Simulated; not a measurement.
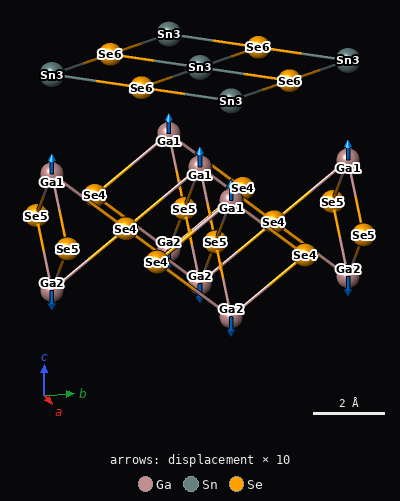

A relaxation of crystalline Ga2SnSe3 (a generated structure, set up in P4/mmm). The starting structure is drawn; blue arrows show the displacements (the part carried along by the change of the cell is left out), magnified 10 times.

Style: ball-and-stick. Shown: the atoms within 5.8 Å of the atom that moves most (axes of the cell of the calculation), slightly off an axis.

Computed with an electronic-structure code, DFT PBE, scalar-relativistic, plane waves, PAW.

The input:
```yaml
crystal:
  lattice:
    - [4.2957401393, 0.0, 0.0]
    - [0.0, 4.2957401393, 0.0]
    - [0.0, 0.0, 9.1930035363]
  atoms:
    - { symbol: Ga, position: [0.0, 0.0, 0.6842688734] }
    - { symbol: Ga, position: [0.0, 0.0, 0.3157311266] }
    - { symbol: Sn, position: [0.0, 0.0, 0.0] }
    - { symbol: Se, position: [0.0, 0.5, 0.5] }
    - { symbol: Se, position: [0.5, 0.0, 0.5] }
    - { symbol: Se, position: [0.5, 0.5, 0.0] }
basis:
  ecutwfc: 420
kpoints:
  mp_grid: { grid: [10, 10, 4] }
hamiltonian:
  xc: pbe
scf:
  occupations: { method: gaussian, width: 0.1 }
output:
  forces: true
  stress: true
  eigenvalues: true
relax:
  adjacent_minimum: "off"
  f_tol: 0.01
  max_steps: 80
  cell: { stress_tol: 0.05 }
```

Command:
```bash
dft run input.yaml --threads 1 --pin off --max-ram 2560MiB --backend cpu --events-out ev --progress --plain --runs-dir out
```

Question: Atoms of which element are displaced furthest, and by how much?

Answer: Gallium: up to 0.065 Å, against 0.000 Å for tin.

Question: What did the optimiser do to the structure, and how much energy did it gain?

Answer: After 4 accepted moves (5 points after the start) the energy has fallen by 25.7 meV per cell of the calculation. The largest force component goes from 0.27 to 0.0097 eV/Å. The pressure goes from 0.25 to 0.00 GPa. At 1 point the geometry stayed and the basis and grid were re-selected for the new cell (energy shift of 0.1 meV per cell of the calculation at most each time). The largest moves relative to the cell, 0.065 Å, are those of Ga1 and Ga2. Ga1 goes along +c. Sn and Se stay in place. The volume changes by +0.8 %, with a = b 4.296 → 4.250 Å (−1.1 %), c 9.193 → 9.469 Å (+3.0 %). Some distances before and after: Ga1–Se4 2.735 → 2.791 Å, Sn3–Se6 3.038 → 3.005 Å. Bond angles that change, for instance: Se4–Ga1–Se4 103.5° → 99.2°, Ga1–Se4–Ga1 103.5° → 99.2°, Ga1–Se4–Ga2 76.5° → 80.8°. The space group stays P4/mmm (No. 123).

Limits of the set-up: without a dispersion correction the spacing of layers or molecules that only dispersion holds together is unreliable.

Timing: the PBE cell relaxation behind this (6 atoms in its input) took 53 s (wall time) on one thread of AMD EPYC 9R45 (Zen 5), with a peak memory of 0.77 GiB. The host was shared, and the program was a development build.
